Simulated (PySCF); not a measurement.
# NMR shielding calculation, with input and output: C7H9BO

C7H9BO, SMILES COC1=CC=CBC=C1, computed with GIAO wB97X-D/pcSseg-1 NMR shielding, non-relativistic, gas phase (PySCF 2.14.0).

The geometry comes from this level: PBE0-D3(BJ)/def2-SVP. It belongs to a series of runs on one base structure; here: H on C replaced by OCH3. Figures and captions count atoms from 1; the log counts them from 0 in places.

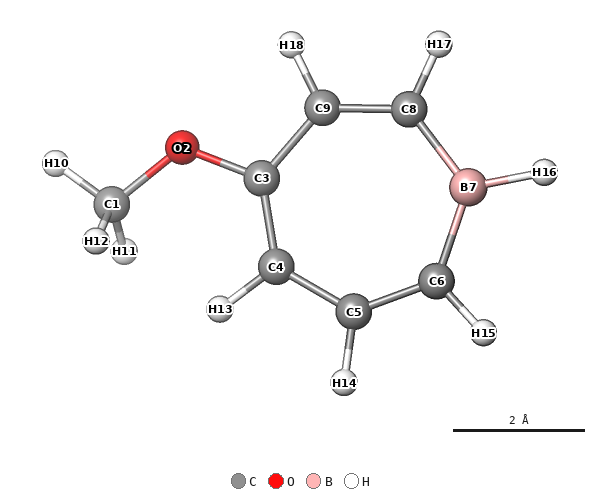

The input geometry (ball-and-stick view, seen at a tilt; atoms are numbered from 1 in the order of the input). Bond lengths as drawn: B–C 1.52 to 1.53 Å, B–H 1.21 Å, C–C 1.37 to 1.43 Å, C–H 1.09 to 1.10 Å and C–O 1.35 to 1.40 Å.

Input file
```
{"job": {"kind": "nmr", "xc": "wB97X-D", "basis": "pcSseg-1", "pop": false}, "charge": 0, "multiplicity": 1}
C      2.868112    -0.155169    -1.107431
O      1.775671    -0.988083    -0.838787
C      0.582741    -0.468916    -0.478789
C      0.397495     0.896481    -0.363958
C     -0.759425     1.631058    -0.005886
C     -2.026696     1.210719     0.331100
B     -2.547680    -0.212637     0.411039
C     -1.680676    -1.443412     0.114898
C     -0.368512    -1.517059    -0.258260
H      3.703035    -0.815955    -1.372043
H      2.667441     0.525440    -1.953239
H      3.152335     0.445657    -0.225867
H      1.269714     1.515465    -0.581021
H     -0.583423     2.714656    -0.006322
H     -2.718837     2.029721     0.562033
H     -3.706137    -0.397874     0.723883
H     -2.158229    -2.427318     0.205788
H      0.080071    -2.503153    -0.428624
```

The first line tells a small driver script what to run in PySCF; the rest is the geometry in Å.

Hardware: 1 CPU thread, shared host.

Run as:
```bash
OMP_NUM_THREADS=1 python <driver script> task.json out
```

Log
```
coarse grid: 15360 points
cycle   1  E = -371.8675217238  dE =  1.671e+00  |g| = 5.924e-01  |ddm| = 3.960e+00
cycle   2  E = -371.8717972247  dE = -4.276e-03  |g| = 6.380e-01  |ddm| = 1.010e+00
cycle   3  E = -371.9499124803  dE = -7.812e-02  |g| = 6.714e-02  |ddm| = 5.121e-01
cycle   4  E = -371.9508646580  dE = -9.522e-04  |g| = 3.247e-02  |ddm| = 8.651e-02
cycle   5  E = -371.9511284903  dE = -2.638e-04  |g| = 8.900e-03  |ddm| = 3.920e-02
cycle   6  E = -371.9511516949  dE = -2.320e-05  |g| = 3.368e-03  |ddm| = 1.398e-02
cycle   7  E = -371.9511568374  dE = -5.142e-06  |g| = 1.152e-03  |ddm| = 4.443e-03
final grid: 149224 points
cycle   8  E = -372.0158378368  dE = -1.858e-04  |g| = 3.837e-03  |ddm| = 4.737e-02
cycle   9  E = -372.0158415082  dE = -3.671e-06  |g| = 2.486e-03  |ddm| = 9.542e-03
cycle  10  E = -372.0158429982  dE = -1.490e-06  |g| = 8.190e-04  |ddm| = 3.125e-03
cycle  11  E = -372.0158432302  dE = -2.320e-07  |g| = 3.740e-04  |ddm| = 1.327e-03
cycle  12  E = -372.0158432772  dE = -4.706e-08  |g| = 8.757e-05  |ddm| = 4.410e-04
cycle  13  E = -372.0158432875  dE = -1.028e-08  |g| = 5.392e-05  |ddm| = 2.811e-04
cycle  14  E = -372.0158432894  dE = -1.941e-09  |g| = 1.880e-05  |ddm| = 1.117e-04
cycle  15  E = -372.0158432898  dE = -3.829e-10  |g| = 7.836e-06  |ddm| = 5.618e-05
```

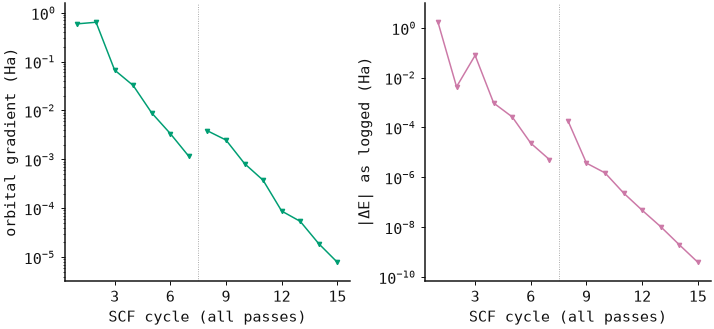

Convergence of the self-consistent field: orbital gradient and size of the energy change against the SCF cycle. The dotted line marks the change from a coarse to the final integration grid. The first 7 cycles use a coarse grid, the final grid takes over at cycle 8, and the field converges after 15 cycles in all.

```
converged SCF energy = -372.0158432898

GIAO shielding tensors (ppm)
atom      isotropic    diamagn.    paramagn.     s11        s22        s33       span
  0 C      129.989     244.826    -114.837    103.780    112.850    173.338     69.558
  1 O      211.883     398.141    -186.258    111.315    249.727    274.607    163.292
  2 C       11.999     257.893    -245.894    -83.706     12.279    107.424    191.130
  3 C       69.513     261.490    -191.978    -21.114     63.691    165.962    187.076
  4 C       28.404     253.540    -225.136    -99.583     21.889    162.905    262.488
  5 C       33.442     256.640    -223.198   -108.135     32.854    175.606    283.740
  6 B       57.483     192.161    -134.678      9.460     33.610    129.380    119.920
  7 C       24.234     255.805    -231.571   -123.065     14.796    180.970    304.034
  8 C       31.415     253.907    -222.492    -74.409     30.199    138.455    212.863
  9 H       27.267      27.049       0.218     22.754     26.187     32.860     10.106
 10 H       27.930      29.011      -1.082     24.532     25.713     33.544      9.011
 11 H       27.929      29.756      -1.827     24.535     25.711     33.541      9.007
 12 H       25.065      34.625      -9.560     20.178     23.837     31.179     11.001
 13 H       23.418      29.967      -6.549     19.282     22.739     28.231      8.949
 14 H       23.499      28.982      -5.484     20.923     21.523     28.050      7.127
 15 H       25.144      29.071      -3.927     23.793     23.963     27.676      3.883
 16 H       23.074      29.111      -6.037     20.060     21.140     28.022      7.961
 17 H       23.486      31.266      -7.780     19.027     22.041     29.390     10.363
```

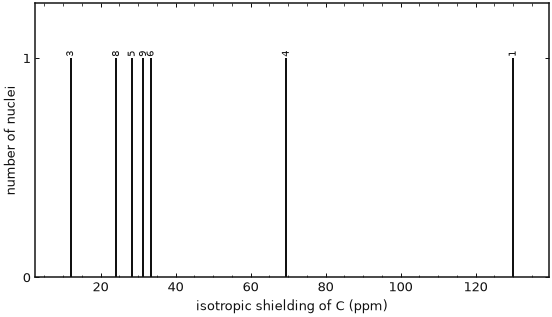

Isotropic shieldings of the carbon nuclei in this fixed geometry, labelled by atom number; shielding grows to the right, so chemical shift grows to the left. The least shielded is C3 (12.0 ppm), the most shielded C1 (130.0 ppm).

Key numbers

```csv
quantity,value
outcome,converged
total energy,−372.015843 hartree
HOMO,−8.28 eV
LUMO,0.01 eV
dipole moment,3.68 D
"isotropic shielding, C",12.0 to 130.0 ppm
"isotropic shielding, O",211.9 ppm
"isotropic shielding, B",57.5 ppm
"isotropic shielding, H",23.1 to 27.9 ppm
wall time,98 s
peak memory,0.95 GiB
```

Hardware: one thread of Intel Xeon at 2.5 GHz. The machine was shared with other jobs.
